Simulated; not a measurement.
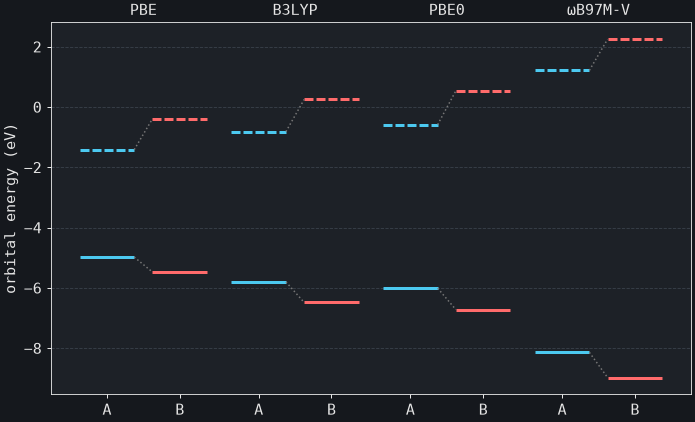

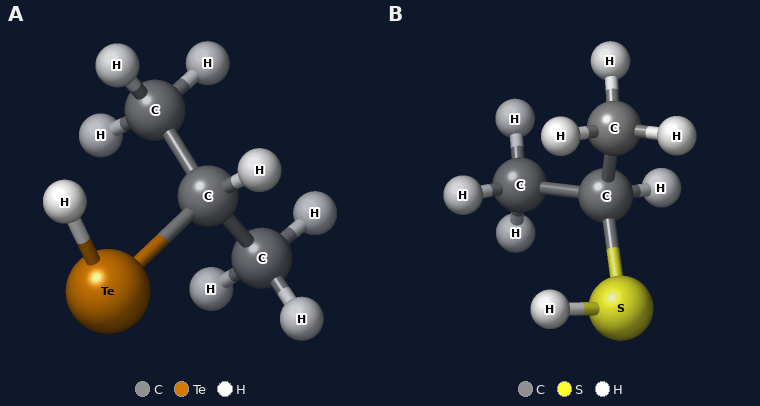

One change: A, C₃H₈Te (SMILES CC(C)[TeH]), becomes B, C₃H₈S (SMILES CC(C)S). TeH on C is replaced by SH. HOMO (solid) and LUMO (dashed) computed in def2-TZVPP at PBE0-D4/def2-TZVP geometries, both minima by their frequencies, gas phase. Empty levels above zero depend strongly on the basis.

Question: What does the change do to HOMO and LUMO?

Answer: PBE: the HOMO falls by 0.50 eV, the LUMO rises by 1.02 eV, and the separation goes from 3.56 to 5.08 eV. B3LYP: the HOMO falls by 0.68 eV, the LUMO rises by 1.07 eV, and the separation goes from 4.98 to 6.74 eV. PBE0: the HOMO falls by 0.71 eV, the LUMO rises by 1.12 eV, and the separation goes from 5.43 to 7.26 eV. ωB97M-V: the HOMO falls by 0.84 eV, the LUMO rises by 1.03 eV, and the separation goes from 9.35 to 11.22 eV.

Question: Do the functionals agree on the effect?

Answer: They agree on the direction for both levels; the HOMO shift lies between −0.84 and −0.50 eV and the LUMO shift between 1.02 and 1.12 eV, while the separations themselves differ by up to 6.1 eV between functionals.

Caveats: core potentials past krypton; spin-orbit coupling is left out, and with Te it can shift these values.
